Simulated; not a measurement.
# Hf₂CCl₂ MXene bilayer from above and from the side

Hf₂CCl₂ MXene bilayer; a = 3.388 Å in the plane. This is the relaxed structure, by r²SCAN with D4 dispersion.

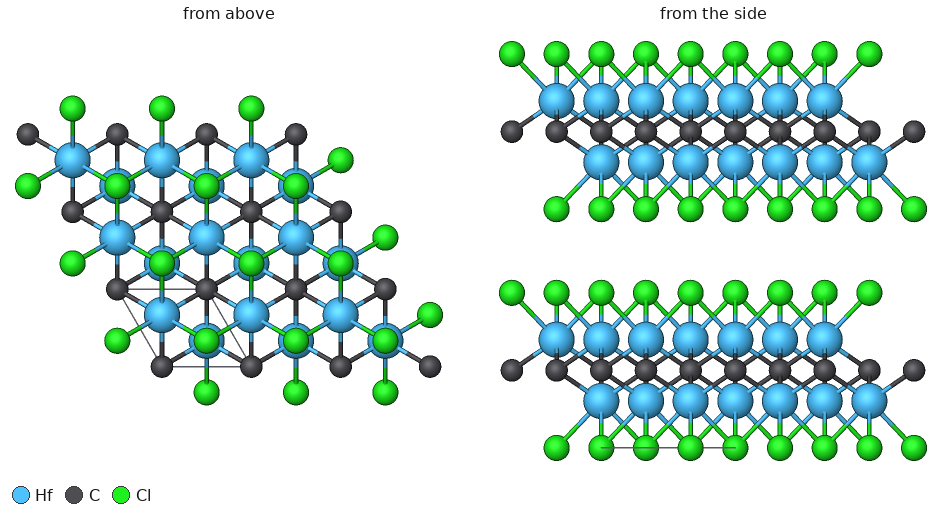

Two layers lie on one another. The gap between them, from the highest nuclei of one to the lowest of the next, measures 3.17 Å, and no bonds cross it. The closest atoms on its two sides are 3.73 Å apart. Around each Hf lie three C and three Cl, at the corners of a distorted octahedron, 2.28–2.65 Å away. Seen from above, the upper and lower neighbours of Hf show at different places, turned by about 60°, which tells the octahedron from a prism.

Cost of the run (cell relaxation, r2SCAN-D4, Hf2CCl2, 10 atoms, k-mesh 12×12×1, cutoff 500 eV): 4.7 min of wall time on 4 threads of Arm Neoverse V1, shared host.
